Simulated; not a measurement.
C2H7B and related structures: several calculations on one system

## 1. Relaxation

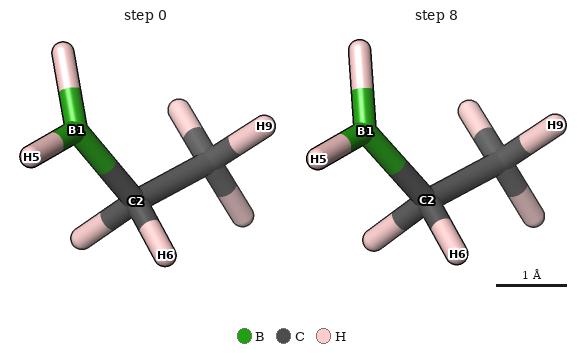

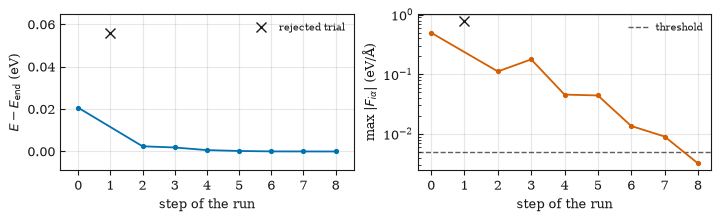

First and last geometry of a relaxation of C₂H₇B, with the history of the run. Style: stick. Shown from a free direction.



Method: RKS PBE0-D4/def2-TZVP.

Input
```yaml
crystal:
  periodic: [false, false, false]
  atoms:
    - {symbol: B, position_ang: [-0.091806, 0.259823, 1.138134]}
    - {symbol: C, position_ang: [-0.114210, -0.804977, 0.007927]}
    - {symbol: C, position_ang: [-0.684570, -0.376456, -1.337930]}
    - {symbol: H, position_ang: [-0.881531, 1.161513, 1.158443]}
    - {symbol: H, position_ang: [0.578924, 0.078369, 2.122674]}
    - {symbol: H, position_ang: [0.862007, -1.287884, -0.109451]}
    - {symbol: H, position_ang: [-0.750716, -1.596550, 0.446985]}
    - {symbol: H, position_ang: [-1.681270, 0.056582, -1.222491]}
    - {symbol: H, position_ang: [-0.053074, 0.385199, -1.801651]}
    - {symbol: H, position_ang: [-0.761087, -1.211908, -2.038630]}
basis:
  gaussian: {orbitals: def2-TZVP}
hamiltonian: {xc: pbe0, dispersion: d4}
relax: {f_tol: 0.005, max_steps: 200}
```

What do the curves and the structures tell?

It converged. After 7 accepted moves (8 points after the start) the energy has fallen by 0.021 eV. Largest force component: 0.5 eV/Å at the start, 0.0032 eV/Å at the end. The line search rejected the trial step at point 1 of the run, counted from 0. H4 moves most after the best rigid fit: 0.12 Å. Largest moves by element: H 0.12 Å, B 0.04 Å, C 0.02 Å. Near-neighbour distances that change, for instance: B1–H5 1.205 → 1.199 Å, B1–C2 1.553 → 1.548 Å. The run took roughly 40 core-seconds on a shared host.

| step | E − E(0), eV | largest force component, eV/Å | note |
| --- | --- | --- | --- |
| 0 | 0.0000 | 0.4987 |  |
| 1 | 0.0354 | 0.7879 | rejected |
| 2 | -0.0182 | 0.1117 |  |
| 3 | -0.0188 | 0.1781 |  |
| 4 | -0.0200 | 0.0457 |  |
| 5 | -0.0204 | 0.0442 |  |
| 6 | -0.0206 | 0.0136 |  |
| 7 | -0.0207 | 0.0090 |  |
| 8 | -0.0207 | 0.0032 |  |

## 2. Relaxation

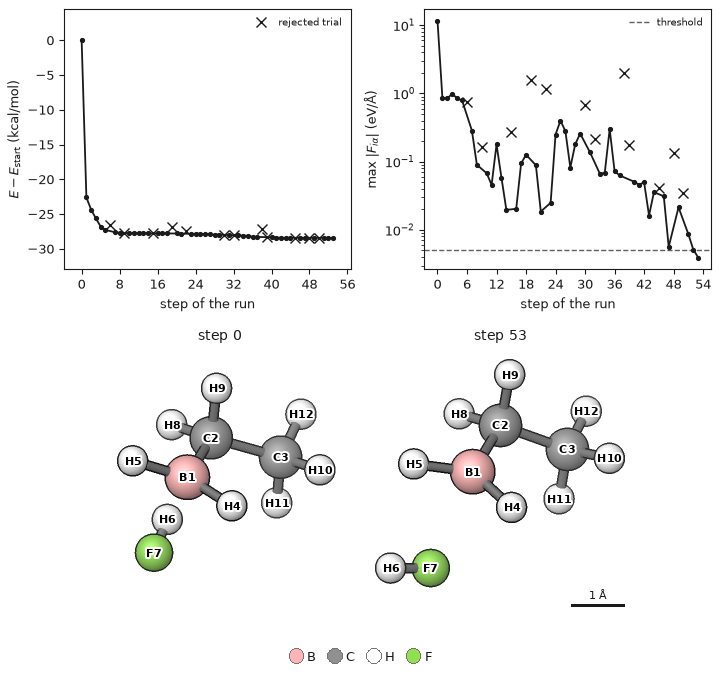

First and last geometry of a relaxation of C2H8BF (started from a transition state, displaced along its imaginary mode), with the history of the run. Style: ball-and-stick. Shown from a free direction.

These are results of RKS PBE0-D4/def2-TZVP, not measurements. Set-up: force threshold 0.005 eV/Å; at most 200 steps.

> Read the history and describe the run.

It converged. The largest move after the best rigid fit is that of H6, 1.57 Å. Largest moves by element: H 1.57 Å, F 0.41 Å, C 0.30 Å, B 0.19 Å. Near-neighbour distances that change, for instance: B1–H6 1.682 → 2.503 Å, B1–F7 1.870 → 2.324 Å, H6–F7 0.798 → 0.924 Å, C2–H8 1.114 → 1.095 Å. Among the angles between lasting bonds that change: B1–C2–H9 91.7° → 102.1°, B1–C2–H8 119.4° → 111.6°, C2–B1–H4 117.6° → 121.2°. The energy falls by 28.4 kcal/mol in 41 accepted moves (53 points after the start). The largest force component goes from 12 to 0.0039 eV/Å. The line search rejected the trial steps at points 6, 9, 15, 19, 22, 30, 32, 38 and more of the run, counted from 0. The run took roughly 7 core-minutes on a shared host.

| step | E − E(0), kcal/mol | largest force component, eV/Å | note |
| --- | --- | --- | --- |
| 0 | 0.00 | 11.7000 |  |
| 1 | -22.59 | 0.8514 |  |
| 2 | -24.35 | 0.8448 |  |
| 3 | -25.62 | 0.9945 |  |
| 4 | -26.78 | 0.8440 |  |
| 5 | -27.27 | 0.7887 |  |
| 6 | -26.58 | 0.7616 | rejected |
| 7 | -27.60 | 0.2845 |  |
| 8 | -27.69 | 0.0900 |  |
| 9 | -27.67 | 0.1621 | rejected |
| 10 | -27.73 | 0.0675 |  |
| 12 | -27.74 | 0.1789 |  |
| 15 | -27.76 | 0.2732 | rejected |
| 17 | -27.77 | 0.0940 |  |
| 19 | -26.86 | 1.5980 | rejected |
| 21 | -27.81 | 0.0186 |  |
| 24 | -27.83 | 0.2499 |  |
| 26 | -27.87 | 0.2793 |  |
| 28 | -27.94 | 0.1799 |  |
| 30 | -27.93 | 0.6752 | rejected |
| 33 | -28.05 | 0.0667 |  |
| 35 | -28.12 | 0.3004 |  |
| 37 | -28.28 | 0.0629 |  |
| 39 | -28.25 | 0.1768 | rejected |
| 42 | -28.39 | 0.0500 |  |
| 44 | -28.41 | 0.0357 |  |
| 46 | -28.41 | 0.0311 |  |
| 48 | -28.41 | 0.1355 | rejected |
| 51 | -28.41 | 0.0086 |  |
| 53 | -28.41 | 0.0039 |  |

## 3. Reaction

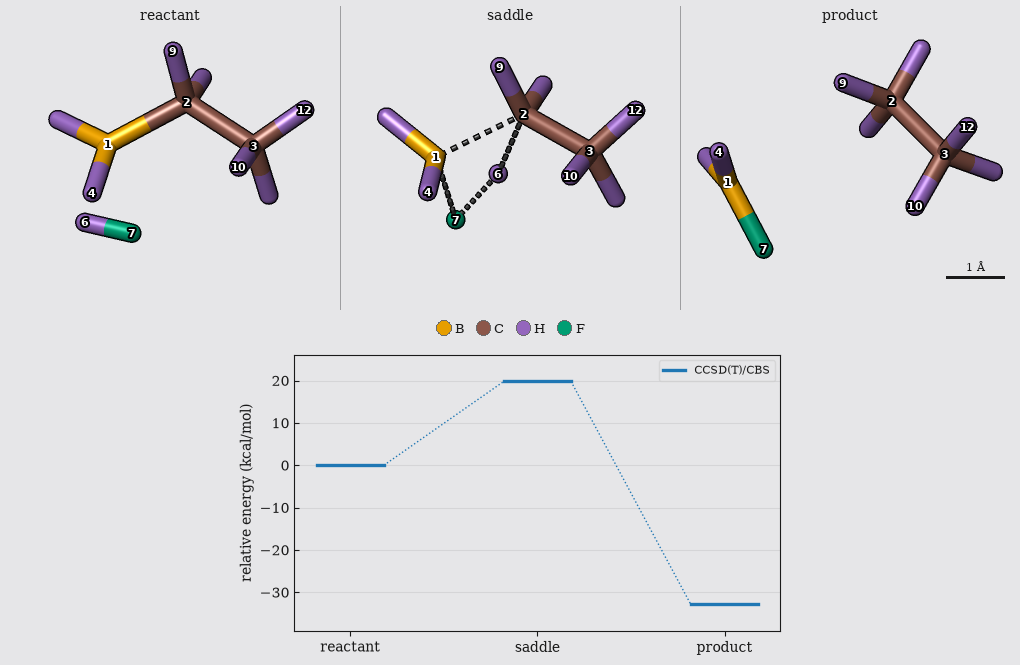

A reaction step of C2H8BF, with its energy diagram. The picture is a stick view, seen at a tilt. Dashed sticks mark bonds that form or break.

Stationary points at PBE0-D4/def2-TZVP, single-point energies with CCSD(T)/CBS (def2-TZVPP where no basis is named). The energies are electronic, without zero-point or thermal terms, and both ends are the minima reached downhill from the saddle, with any fragments still in contact. CCSD(T)/CBS stands for a frozen-core estimate: MP2 correlation extrapolated from def2-TZVPP and def2-QZVPP, CCSD(T) minus MP2 from the smaller set.

### Describe the step and its energetics.

Counted by bonded pieces, the reactant holds C₂H₇B + HF and the product holds BH₂F + C₂H₆. From the reactant over the saddle to the product, bonds form: B–F (2.32 → 1.66 → 1.32 Å), C–H (3.47 → 1.43 → 1.09 Å). Bonds break: B–C (1.55 → 1.70 → 3.21 Å), F–H (0.92 → 1.13 → 3.07 Å). The saddle has one imaginary mode, 1100i cm⁻¹. With CCSD(T)/CBS the barrier is 19.8 kcal/mol from the reactant and 52.6 kcal/mol from the product, and the product lies 32.9 kcal/mol below the reactant.
